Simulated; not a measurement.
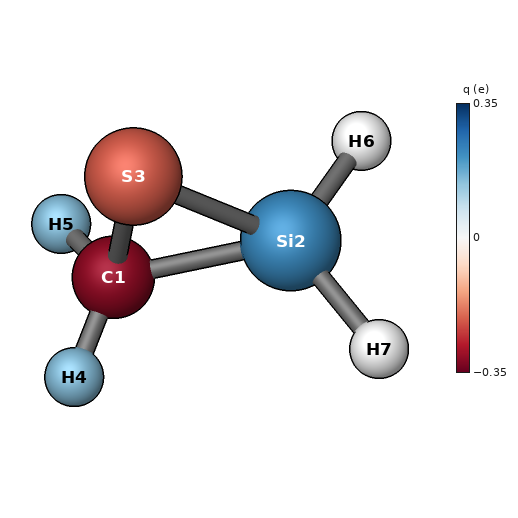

Atoms are coloured by their Mulliken charges. The computed structure is the end point of a PBE0-D4/def2-TZVP optimisation. No frequency run is at hand to confirm it as a minimum. Level of theory: RKS PBE0-D4/def2-TZVP.

> Which atom carries the highest charge (most positive or least negative)?

Si2 (0.22 e).

> And the lowest?

C1 (−0.31 e).

List the Mulliken charges.

```csv
atom,value (e)
C1,−0.31
Si2,0.22
S3,−0.21
H4,0.15
H5,0.15
H6,0.00
H7,0.00
```

Mulliken values depend strongly on the basis set and can even reverse the polarity of a bond.

The PBE0-D4/def2-TZVP relaxation behind this (7 atoms in its input) took 12 s (wall time) on 2 threads of Arm Neoverse V2. The host was shared, so the time is rough. The program was a development build.
